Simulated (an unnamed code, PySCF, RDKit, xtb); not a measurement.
# C2H2Mg: a search for the lowest isomer, part 2 of 2

Task: start from the formula C2H2Mg, draw up candidate structures, narrow them down in stages, and characterise the one that lies lowest at 298.15 K.

xtb, the unnamed code and PySCF; isolated molecules.

## (12) The ranking

Energies in kcal/mol from c351; G adds the thermal terms to the CCSD(T)/def2-TZVPP energy. The columns left of the relaxed level are at the tight-binding geometries.

```tsv
label	SMILES	spin	HF/STO-3G	r2SCAN-D4/def2-SVP	PBE0-D4/def2-TZVP	HF/def2-TZVPP	MP2/def2-TZVPP	CCSD(T)/def2-TZVPP	G	share at equilibrium	T1
c351	C#[C][MgH]	singlet	0.0	0.0	0.0	0.0	0.0	0.0	0.0	100.0 %	0.011
c722a	[CH2][C][Mg] ‡	triplet	45.7	22.4	22.3	9.9	38.4	31.3	32.7	< 0.1 %	0.031
```

‡ marks the bonded skeleton alone, with all bonds drawn single: no Lewis structure was assigned that passes a check against the bond lengths.

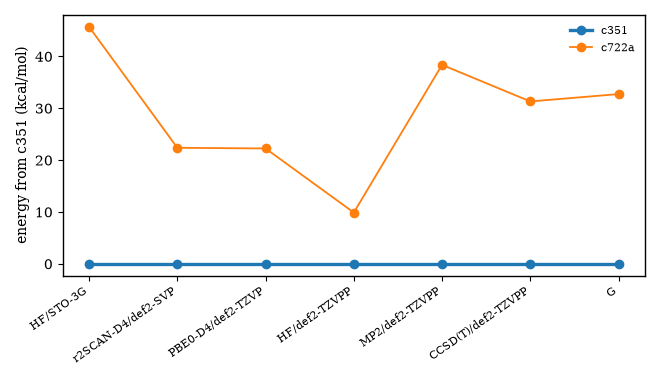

The finalists at each level, measured from c351.

Lowest found: c351, `C#[C][MgH]`, a singlet of point group C∞v. Bond lengths: C1–C2 1.215 Å, C1–Mg3 2.021 Å, Mg3–H4 1.693 Å, C2–H5 1.067 Å. Angles: C2–C1–Mg3 180.0°, C1–C2–H5 180.0°, C1–Mg3–H4 180.0°.

```xyz
5

C     0.0000    0.0000   -0.4479
C     0.0000    0.0000   -1.6627
Mg    0.0000    0.0000    1.5735
H     0.0000    0.0000    3.2669
H     0.0000    0.0000   -2.7298
```

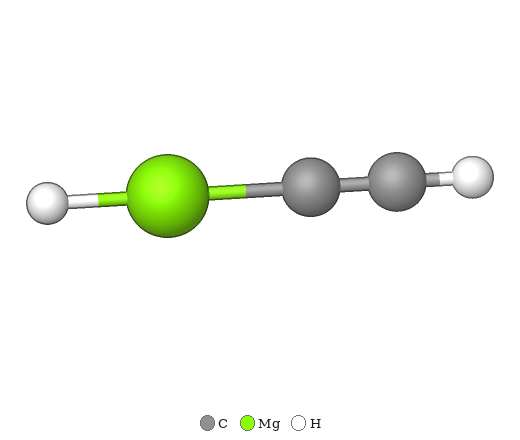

The lowest structure found, seen from a chosen angle (carbon grey, magnesium green, hydrogen white).

## (13) Density, orbitals and dipole (PBE0/def2-TZVPD)

input.yaml

```yaml
crystal:
  periodic: [false, false, false]
  atoms:
    - {symbol: C, position_ang: [0.000000, 0.000000, -0.447921]}
    - {symbol: C, position_ang: [0.000000, 0.000000, -1.662742]}
    - {symbol: Mg, position_ang: [0.000000, 0.000000, 1.573508]}
    - {symbol: H, position_ang: [0.000000, 0.000000, 3.266911]}
    - {symbol: H, position_ang: [0.000000, 0.000000, -2.729757]}
basis:
  gaussian: {orbitals: def2-TZVPD}
total_charge: 0
hamiltonian: {xc: {name: PBE0}}
output: {forces: true, orbitals: {seedname: orbitals}}
```

Command:

```
$ dft run input.yaml --threads 2 --pin off --max-ram 4350MiB --events-out events.jsonl --progress --plain --runs-dir runs
```

Standard output (excerpt; [...] marks lines left out):

```text
Warning: RAYON_NUM_THREADS=2 ignored (pool sized by the plan → 2); use --threads N
Functional definition: PBE0
  name "PBE0"
[...]
758 factors; their error is unknown
[...]
mean field -7543.82129326 eV, -277.2303191414 hartree, gradient 4.8e-5 eV, S^2 0.000000; 0 other end points of the search recorded, 0 dependent functions left out
[...]
reference -7543.82133294 eV, -277.2303205997 hartree; 13, 13 occupied and 114, 114 virtual orbitals, 758 factors
Total energy: -7543.82133294 eV, -277.2303205997 hartree
Atom 0 at     0.000000     0.000000    -0.447921 Å, force     0.000000    -0.000000     0.002729 eV/Å
Atom 1 at     0.000000     0.000000    -1.662742 Å, force    -0.000000     0.000000    -0.010320 eV/Å
Atom 2 at     0.000000     0.000000     1.573508 Å, force     0.000000    -0.000000     0.001677 eV/Å
Atom 3 at     0.000000     0.000000     3.266911 Å, force    -0.000000     0.000000     0.011376 eV/Å
Atom 4 at     0.000000     0.000000    -2.729757 Å, force     0.000000    -0.000000    -0.005462 eV/Å
Dipole moment:     0.000000     0.000000    -0.010185 e Å
```

Run time: 2.2 s. Hardware: 2 threads of Intel Xeon at 2.70GHz, shared host.

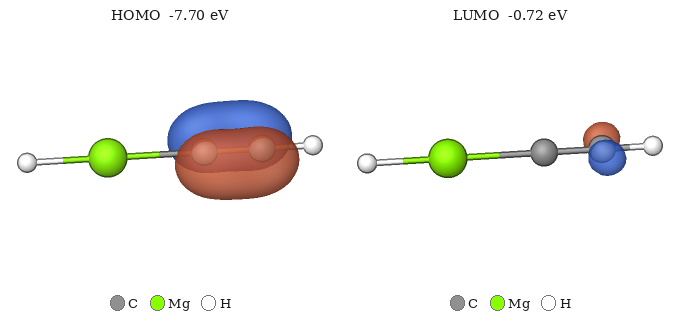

Frontier orbitals of this run, surfaces at ±0.2 Å^-3/2.

## (14) Frequencies after a tight-binding relaxation (GFN2-xTB)

start.xyz

```xyz
5
c351
C      0.000000     0.000000    -0.447921
C      0.000000     0.000000    -1.662742
Mg     0.000000     0.000000     1.573508
H      0.000000     0.000000     3.266911
H      0.000000     0.000000    -2.729757
```

Command:

```
$ xtb start.xyz --gfn 2 --ohess tight
```

Standard output (excerpt; [...] marks lines left out):

```text
* xtb version 6.7.1
[...]
          :  # basis functions                  20          :
[...]
          :  # electrons                        12          :
[...]
          :  Hamiltonian                  GFN2-xTB          :
[...]
          :  net charge                          0          :
          :  unpaired electrons                  0          :
[...]
   *** convergence criteria satisfied after 22 iterations ***
[...]
   *** GEOMETRY OPTIMIZATION CONVERGED AFTER 5 ITERATIONS ***
[...]
   *** convergence criteria satisfied after 3 iterations ***
[...]
         ::                     SUMMARY                     ::
         :::::::::::::::::::::::::::::::::::::::::::::::::::::
         :: total energy              -5.740075730378 Eh    ::
         :: gradient norm              0.000257748355 Eh/a0 ::
         :: HOMO-LUMO gap              4.058281732769 eV    ::
         ::.................................................::
         :: SCC energy                -5.877711206294 Eh    ::
         :: -> isotropic ES            0.031436010736 Eh    ::
         :: -> anisotropic ES          0.009339224528 Eh    ::
         :: -> anisotropic XC          0.005111252258 Eh    ::
         :: -> dispersion             -0.001828425322 Eh    ::
         :: repulsion energy           0.137635475916 Eh    ::
         :: add. restraining           0.000000000000 Eh    ::
         :: total charge              -0.000000000000 e     ::
         :::::::::::::::::::::::::::::::::::::::::::::::::::::
[...]
         6        2.0000           -0.3725055             -10.1364 (HOMO)
         7                         -0.2233664              -6.0781 (LUMO)
[...]
     #   Z          covCN         q      C6AA      α(0)
     1   6 C        1.785    -0.191    36.781     9.803
     2   6 C        1.916    -0.095    33.719     9.378
     3  12 Mg       1.661     0.426   108.627    24.512
     4   1 H        0.849    -0.181     9.587     4.852
     5   1 H        0.927     0.041     2.437     2.441
Molecule has the following symmetry elements: (Cinf) (sigma)
It seems to be the Cinfv point group
[...]
          | TOTAL ENERGY               -5.740075730378 Eh   |
          | TOTAL ENTHALPY             -5.712909555527 Eh   |
          | TOTAL FREE ENERGY          -5.744695786335 Eh   |
          | GRADIENT NORM               0.000257748544 Eh/α |
[...]
```

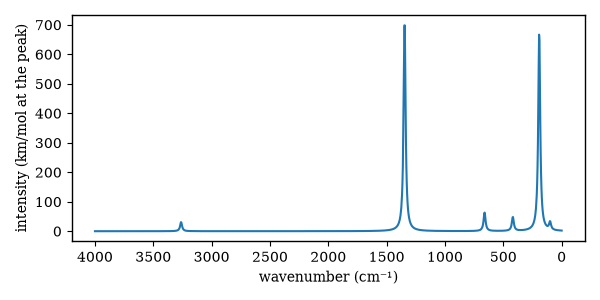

Harmonic infrared spectrum, unscaled, lines broadened by 10 cm⁻¹.

## (15) Electronic excitations (TD-CAM-B3LYP/def2-SVPD)

An in-house driver calls PySCF's response routines at TD-CAM-B3LYP/def2-SVPD; it has no typed input.

Standard output:

```text
coarse grid: 5040 points
cycle   1  E = -277.1650353385  dE =  9.767e-02  |g| = 3.406e-01  |ddm| = 5.382e+00
cycle   2  E = -277.1761654577  dE = -1.113e-02  |g| = 3.082e-01  |ddm| = 1.151e+00
cycle   3  E = -277.2019782819  dE = -2.581e-02  |g| = 8.388e-02  |ddm| = 7.289e-01
cycle   4  E = -277.2036415607  dE = -1.663e-03  |g| = 2.841e-02  |ddm| = 2.444e-01
cycle   5  E = -277.2038787793  dE = -2.372e-04  |g| = 1.863e-03  |ddm| = 1.214e-01
cycle   6  E = -277.2038807708  dE = -1.991e-06  |g| = 2.646e-04  |ddm| = 2.643e-02
final grid: 44696 points
cycle   7  E = -277.2387694732  dE = -7.560e-06  |g| = 1.044e-03  |ddm| = 6.877e-02
cycle   8  E = -277.2387696088  dE = -1.356e-07  |g| = 8.477e-04  |ddm| = 5.580e-03
cycle   9  E = -277.2387698008  dE = -1.920e-07  |g| = 2.242e-04  |ddm| = 2.325e-03
cycle  10  E = -277.2387698111  dE = -1.033e-08  |g| = 1.055e-04  |ddm| = 5.640e-04
cycle  11  E = -277.2387698141  dE = -2.988e-09  |g| = 4.235e-06  |ddm| = 3.007e-04
cycle  12  E = -277.2387698141  dE = -1.171e-11  |g| = 9.441e-07  |ddm| = 3.230e-05
converged SCF energy = -277.2387698141

Static polarisability (au): isotropic 47.659, principal 38.518 38.518 65.941

Singlet excitations
state   eV       nm        f      main configurations
  1   5.5205    224.6   0.00000   H-1->L 0.34, H->L+1 0.34, H-1->L+4 0.10
  2   5.6783    218.3   0.00000   H->L+1 0.35, H-1->L 0.35, H-1->L+4 0.08
  3   5.6784    218.3   0.00000   H->L 0.35, H-1->L+1 0.35, H->L+4 0.08
  4   6.1806    200.6   0.05907   H-2->L 0.87
  5   6.1806    200.6   0.05907   H-2->L+1 0.87
  6   6.5975    187.9   0.07680   H->L+2 0.87
  7   6.5975    187.9   0.07680   H-1->L+2 0.87
  8   6.8119    182.0   0.17675   H-1->L+1 0.47, H->L 0.47

Triplet excitations (Tamm-Dancoff, eV): 4.7272 5.0905 5.0905
```

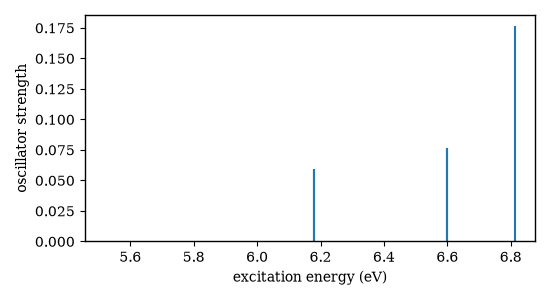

Vertical excitations as sticks.

The roots found:

```tsv
excited state	energy (eV)	strength
1	5.521	0.0000
2	5.678	0.0000
3	5.678	0.0000
4	6.181	0.0591
5	6.181	0.0591
6	6.598	0.0768
7	6.598	0.0768
8	6.812	0.1767
```

## (16) NMR shieldings (GIAO PBE0/pcSseg-1)

An in-house driver calls PySCF's response routines at GIAO PBE0/pcSseg-1; it has no typed input.

Standard output:

```text
coarse grid: 5040 points
cycle   1  E = -277.1104353186  dE =  1.215e-01  |g| = 4.100e-01  |ddm| = 2.645e+00
cycle   2  E = -277.0993962463  dE =  1.104e-02  |g| = 4.602e-01  |ddm| = 9.572e-01
cycle   3  E = -277.1560870454  dE = -5.669e-02  |g| = 1.295e-01  |ddm| = 4.855e-01
cycle   4  E = -277.1603740840  dE = -4.287e-03  |g| = 2.894e-02  |ddm| = 1.112e-01
cycle   5  E = -277.1606006017  dE = -2.265e-04  |g| = 3.466e-03  |ddm| = 5.820e-02
cycle   6  E = -277.1606057473  dE = -5.146e-06  |g| = 6.635e-04  |ddm| = 9.951e-03
final grid: 44696 points
cycle   7  E = -277.1813603429  dE = -7.373e-06  |g| = 3.496e-03  |ddm| = 1.523e-02
cycle   8  E = -277.1813599937  dE =  3.492e-07  |g| = 3.559e-03  |ddm| = 6.101e-03
cycle   9  E = -277.1813631162  dE = -3.122e-06  |g| = 9.864e-04  |ddm| = 3.359e-03
cycle  10  E = -277.1813633606  dE = -2.444e-07  |g| = 1.745e-04  |ddm| = 8.164e-04
cycle  11  E = -277.1813633678  dE = -7.214e-09  |g| = 2.090e-05  |ddm| = 1.366e-04
cycle  12  E = -277.1813633679  dE = -9.237e-11  |g| = 3.606e-06  |ddm| = 2.319e-05
converged SCF energy = -277.1813633679

GIAO shielding tensors (ppm)
atom      isotropic    diamagn.    paramagn.     s11        s22        s33       span
  0 C       88.731     282.854    -194.123     -8.506     -8.506    283.205    291.711
  1 C       84.166     256.431    -172.265    -14.188    -14.187    280.872    295.060
  2 Mg     469.555     708.067    -238.511    349.638    349.639    709.389    359.750
  3 H       26.800      25.726       1.074     24.203     24.203     31.995      7.793
  4 H       30.252      32.364      -2.112     24.732     24.732     41.291     16.559
```

Isotropic shieldings, averaged over atoms that the bond graph makes equivalent (absolute, not shifts):

```tsv
atoms	shielding (ppm)
C1	88.7
C2	84.2
Mg3	469.6
H4	26.80
H5	30.25
```

## (17) The cation at the same geometry (PBE0/def2-TZVPD)

input.yaml

```yaml
crystal:
  periodic: [false, false, false]
  atoms:
    - symbol: C
      position_ang: [0.000000, 0.000000, -0.447921]
    - symbol: C
      position_ang: [0.000000, 0.000000, -1.662742]
    - symbol: Mg
      position_ang: [0.000000, 0.000000, 1.573508]
    - symbol: H
      position_ang: [0.000000, 0.000000, 3.266911]
    - symbol: H
      position_ang: [0.000000, 0.000000, -2.729757]
basis:
  gaussian:
    orbitals: def2-TZVPD
magnetization:
  spin_polarized: true
  initial_magnetization: 1
hamiltonian:
  xc: pbe0
total_charge: 1
```

Command:

```
$ dft run input.yaml --threads 2 --pin off --max-ram 4350MiB --events-out events.jsonl --progress --plain --runs-dir runs
```

Standard output:

```text
Warning: RAYON_NUM_THREADS=2 ignored (pool sized by the plan → 2); use --threads N
[... 2 set-up lines as earlier in the session ...]
  parameter a = 0.25
  parameter kappa = 0.804
  parameter beta = 0.06672455060314922
  exchange = (1 - a)*pbe_x(kappa = kappa, mu = beta*pi^2/3) + a*exact_x
  correlation = pbe_c(beta = beta)
758 factors; their error is unknown
mean field evaluation 1: about -7519.6134 eV, gradient 4.9e1 eV
mean field evaluation 2: about -7386.9071 eV, gradient 1.1e2 eV
mean field evaluation 4: about -7530.4408 eV, gradient 2.0e1 eV
mean field evaluation 8: about -7532.6300 eV, gradient 8.8e0 eV
mean field evaluation 16: about -7533.9688 eV, gradient 2.9e-1 eV
mean field evaluation 32: about -7531.3883 eV, gradient 1.6e1 eV
mean field -7533.96930447 eV, -276.8682652315 hartree, gradient 7.2e-5 eV, S^2 0.763694; 8 other end points of the search recorded, 0 dependent functions left out
reference -7533.96935374 eV, -276.8682670421 hartree; 13, 12 occupied and 114, 115 virtual orbitals, 758 factors
Total energy: -7533.96935374 eV, -276.8682670421 hartree
```

It took 13 s on 2 threads of Intel Xeon at 2.70GHz, shared host.

Difference from the parent: 9.85 eV.

## (18) The anion at the same geometry (PBE0/def2-TZVPD)

input.yaml

```yaml
crystal:
  periodic: [false, false, false]
  atoms:
    - {symbol: C, position_ang: [0.000000, 0.000000, -0.447921]}
    - {symbol: C, position_ang: [0.000000, 0.000000, -1.662742]}
    - {symbol: Mg, position_ang: [0.000000, 0.000000, 1.573508]}
    - {symbol: H, position_ang: [0.000000, 0.000000, 3.266911]}
    - {symbol: H, position_ang: [0.000000, 0.000000, -2.729757]}
basis:
  gaussian:
    orbitals: def2-TZVPD
total_charge: -1
hamiltonian:
  xc: {name: PBE0}
scf:
  lower_state_search: "off"
magnetization:
  spin_polarized: true
  initial_magnetization: 1
```

Command:

```
$ dft run input.yaml --threads 2 --pin off --max-ram 4350MiB --events-out events.jsonl --progress --plain --runs-dir runs
```

Standard output (excerpt; [...] marks lines left out):

```text
Warning: RAYON_NUM_THREADS=2 ignored (pool sized by the plan → 2); use --threads N
[... 2 set-up lines as earlier in the session ...]
[...]
758 factors; their error is unknown
[...]
mean field -7543.48270445 eV, -277.2178762322 hartree, gradient 1.7e-6 eV, S^2 0.753231; 0 other end points of the search recorded, 0 dependent functions left out
reference -7543.48274412 eV, -277.2178776902 hartree; 14, 13 occupied and 113, 114 virtual orbitals, 758 factors
Total energy: -7543.48274412 eV, -277.2178776902 hartree
Checks for a lower state left out: stability, starts, cluster_reference, orbital_swaps, neighbouring_geometries, increment
```

Wall time 6.9 s (2 threads of Intel Xeon at 2.70GHz, shared host).

Parent less the species with the added electron: -0.34 eV. The extra electron isn't bound at this geometry, so the number measures the basis, not the molecule.

## (19) The triplet at the same geometry (PBE0/def2-TZVPD)

input.yaml

```yaml
crystal:
  periodic: [false, false, false]
  atoms:
    - symbol: C
      position_ang: [0.000000, 0.000000, -0.447921]
    - symbol: C
      position_ang: [0.000000, 0.000000, -1.662742]
    - symbol: Mg
      position_ang: [0.000000, 0.000000, 1.573508]
    - symbol: H
      position_ang: [0.000000, 0.000000, 3.266911]
    - symbol: H
      position_ang: [0.000000, 0.000000, -2.729757]
basis:
  gaussian:
    orbitals: def2-TZVPD
magnetization:
  spin_polarized: true
  initial_magnetization: 2
hamiltonian:
  xc: pbe0
```

Command:

```
$ dft run input.yaml --threads 2 --pin off --max-ram 4350MiB --events-out events.jsonl --progress --plain --runs-dir runs
```

Standard output (excerpt; [...] marks lines left out):

```text
Warning: RAYON_NUM_THREADS=2 ignored (pool sized by the plan → 2); use --threads N
[... 7 set-up lines as earlier in the session ...]
758 factors; their error is unknown
mean field evaluation 1: about -7520.1092 eV, gradient 4.9e1 eV
mean field evaluation 2: about -7273.5837 eV, gradient 1.3e2 eV
mean field evaluation 4: about -7532.1461 eV, gradient 2.5e1 eV
mean field evaluation 8: about -7538.5407 eV, gradient 5.6e0 eV
mean field evaluation 16: about -7539.0117 eV, gradient 2.6e-5 eV
mean field evaluation 32: about -7538.5307 eV, gradient 3.3e0 eV
mean field -7539.01170707 eV, -277.0535701092 hartree, gradient 2.6e-5 eV, S^2 2.007014; 3 other end points of the search recorded, 0 dependent functions left out
reference -7539.01175027 eV, -277.0535716967 hartree; 14, 12 occupied and 113, 115 virtual orbitals, 758 factors
Total energy: -7539.01175027 eV, -277.0535716967 hartree
```

Run time: 9.6 s. Hardware: 2 threads of Intel Xeon at 2.70GHz, shared host.

It lies 4.81 eV above the singlet.

## (20) Stability of the closed-shell solution (PBE0/def2-SVP)

input.xyz

```xyz
5

C      0.000000     0.000000    -0.447921
C      0.000000     0.000000    -1.662742
Mg     0.000000     0.000000     1.573508
H      0.000000     0.000000     3.266911
H      0.000000     0.000000    -2.729757
```

job.py

```python
from pyscf import gto, dft

system = gto.M(
    atom='input.xyz',
    basis='def2-svp',
    verbose=3,
    max_memory=3100,
    spin=0,
)

mf = dft.RKS(system)
mf.xc = 'pbe0'
mf = mf.density_fit(auxbasis='def2-universal-jkfit')
mf.grids.level = 3
mf.max_cycle = 100
mf.kernel()
if not mf.converged:
    mf = mf.newton().run(mf.mo_coeff, mf.mo_occ)

etot = mf.e_tot
print('Final energy', etot)
mo_i, mo_e, stable_i, stable_e = mf.stability(internal=True, external=True, return_status=True)
print('stable: internal', stable_i, 'external', stable_e)
```

Command:

```
$ OMP_NUM_THREADS=2 python job.py
```

Standard output:

```text
converged SCF energy = -277.071560512042
Final energy -277.07156051204163
<class 'pyscf.df.df_jk.DFRKS'> wavefunction is stable in the internal stability analysis
<class 'pyscf.df.df_jk.DFRKS'> wavefunction is stable in the real -> complex stability analysis
<class 'pyscf.df.df_jk.DFRKS'> wavefunction is stable in the RHF/RKS -> UHF/UKS stability analysis
stable: internal True external True
```

## (21) Results

The summary covers parts 1 to 2.

```
                                                    quantity                                                                              value
                                      lowest structure found                                                           C#[C][MgH], singlet, C∞v
                                               next finalist                                 [CH2][C][Mg] ‡, triplet, 32.7 kcal/mol higher in G
                   share at equilibrium, among the finalists                                                                            100.0 %
                                                      funnel  18 starts, 7 minima at GFN2-xTB, 6 screening runs, 1 rescued, 3 relaxed, 2 ranked
harmonic wavenumbers, lowest and highest (PBE0-D4/def2-TZVP)                                                                  158 and 3450 cm⁻¹
                         rotational constants, same geometry                                                                        0.1526 cm⁻¹
                             dipole moment (PBE0/def2-TZVPD)                                                                             0.05 D
                               HOMO energy (PBE0/def2-TZVPD)                                                                           -7.70 eV
                               LUMO energy (PBE0/def2-TZVPD)                                                                           -0.72 eV
                             HOMO–LUMO gap (PBE0/def2-TZVPD)                                                                            6.97 eV
                  lowest excitation (TD-CAM-B3LYP/def2-SVPD)                                                                5.52 eV (f = 0.000)
         lowest triplet excitation, same level, Tamm-Dancoff                                                                            4.73 eV
                                  vertical ionisation energy                                                                            9.85 eV
                                  vertical electron affinity                                 -0.34 eV (unbound: the value depends on the basis)
                               vertical triplet less singlet                                                                           +4.81 eV
```

What this shows: The lowest structure found is `C#[C][MgH]`. The margin of 32.7 kcal/mol over the next finalist is beyond the usual error of the last level; it says nothing of structures that weren't ranked. HF/STO-3G, r2SCAN-D4/def2-SVP, PBE0-D4/def2-TZVP, HF/def2-TZVPP and MP2/def2-TZVPP already put its bonding pattern lowest among the structures in one piece. A candidate that fell apart on refinement lay below the next finalist; fragments are not ranked, and their entropy would favour them further. The search is not exhaustive (a finite list of starts, one conformer a finalist), so a lower isomer can't be ruled out. Bonds to the alkali or alkaline-earth atom are largely ionic, and its place along soft bends is ill-defined. The lowest isomer need not be the one that is made and kept in a bottle, which depends on barriers.

‡ marks the bonded skeleton alone, with all bonds drawn single: no Lewis structure was assigned that passes a check against the bond lengths.
